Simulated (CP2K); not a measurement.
# Core excitations of pyridine at the N K edge

Pyridine (C₅H₅N) as a free molecule: its N 1s excitations, computed by linear-response time-dependent DFT in CP2K (PBE with 45 % exact exchange, aug-cc-pVDZ basis) at a relaxed geometry; the core level is corrected by the GW2X method. Each line is drawn as a Gaussian of 0.5 eV full width. The dashed line marks the ionisation threshold.

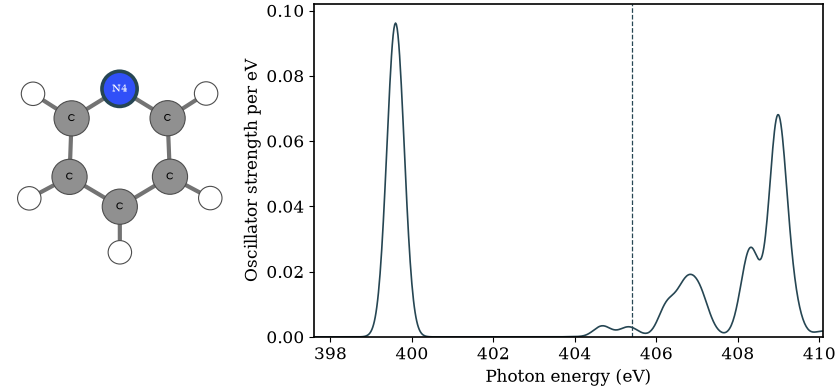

The first maximum lies at 399.6 eV, 5.8 eV below the threshold at 405.4 eV. N 1s lines computed in this way usually lie within about 1 eV of measured ones; vibrations are left out. Past the threshold the finite basis replaces the continuum by separate lines, which shouldn't be read one by one.

Cost of the run (CP2K, core-level spectrum, PBEh(45%), all-electron, C5H5N, 11 atoms, basis aug-cc-pVDZ): 13 s of wall time on 4 threads of Arm Neoverse V2, shared host.
